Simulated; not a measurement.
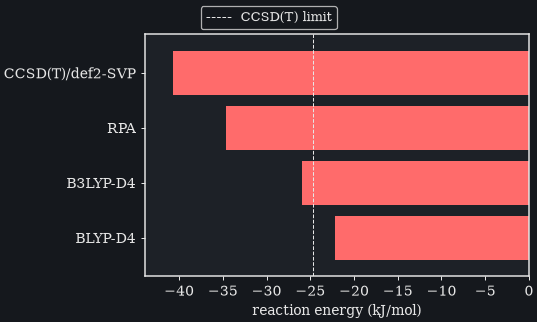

Electronic reaction energy of CH₉GaGeOSi (O[SiH]([GeH3])[CH2][GaH2]) + SiH₃O₂F (O[SiH](O)F) → GeSiH₅O₂F (O[SiH](F)[O][GeH3]) + CH₇GaOSi (O[SiH2][CH2][GaH2]) (SMILES in brackets) at several levels (functionals in def2-TZVPP unless a basis is named), isolated molecules at PBE0-D4 triple-zeta geometries, minima by their frequencies, no zero-point or thermal terms. The line is frozen-core CCSD(T) at the basis limit (MP2 extrapolated from triple and quadruple zeta, plus CCSD(T) less MP2 in a smaller set). RPA holds a correlation term that converges slowly with the basis, so part of the distance to the limit is basis error. The distance of CCSD(T)/def2-SVP to the limit includes basis error. The limit lies 5.3 kJ/mol from CCSD(T)/def2-TZVPP, so the line itself is uncertain by a part of that.

What do zero-point energy and temperature add?

Zero-point change −2.8 kJ/mol; at 298.15 K and 1 bar the CCSD(T) limit plus thermal terms gives an enthalpy of reaction of −28.7 and a free energy of −29.3 kJ/mol (harmonic PBE0-D4 modes, ideal gas).

What range do the values span, the line included?

From −40.7 kJ/mol (CCSD(T)/def2-SVP) to −22.2 kJ/mol (BLYP-D4).

Note: no scalar relativity up to krypton; outer-core shells are correlated without core-valence functions, which makes the correlated values less sure; one conformer of each flexible molecule.
